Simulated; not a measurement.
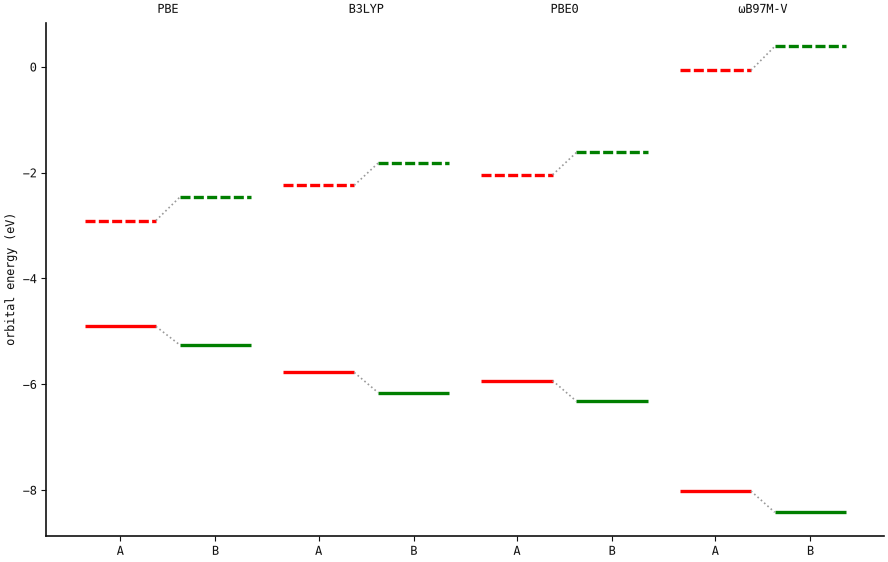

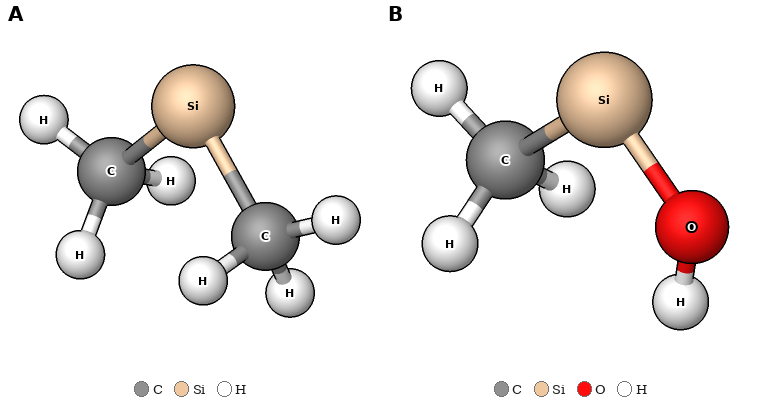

One change: A, C₂H₆Si (SMILES C[Si]C), becomes B, CH₄OSi (SMILES C[Si]O). CH₃ on Si is replaced by OH. HOMO (solid) and LUMO (dashed) computed in def2-TZVPP at PBE0-D4/def2-TZVP geometries, both minima by their frequencies, gas phase. Empty levels above zero depend strongly on the basis.

### What does the change do to HOMO and LUMO?

PBE: the HOMO falls by 0.35 eV, the LUMO rises by 0.44 eV, and the separation goes from 2.00 to 2.79 eV. B3LYP: the HOMO falls by 0.38 eV, the LUMO rises by 0.42 eV, and the separation goes from 3.54 to 4.34 eV. PBE0: the HOMO falls by 0.39 eV, the LUMO rises by 0.42 eV, and the separation goes from 3.89 to 4.70 eV. ωB97M-V: the HOMO falls by 0.40 eV, the LUMO rises by 0.45 eV, and the separation goes from 7.95 to 8.81 eV.

### Do the functionals agree on the effect?

They agree on the direction for both levels; the HOMO shift lies between −0.40 and −0.35 eV and the LUMO shift between 0.42 and 0.45 eV, while the separations themselves differ by up to 6.0 eV between functionals.
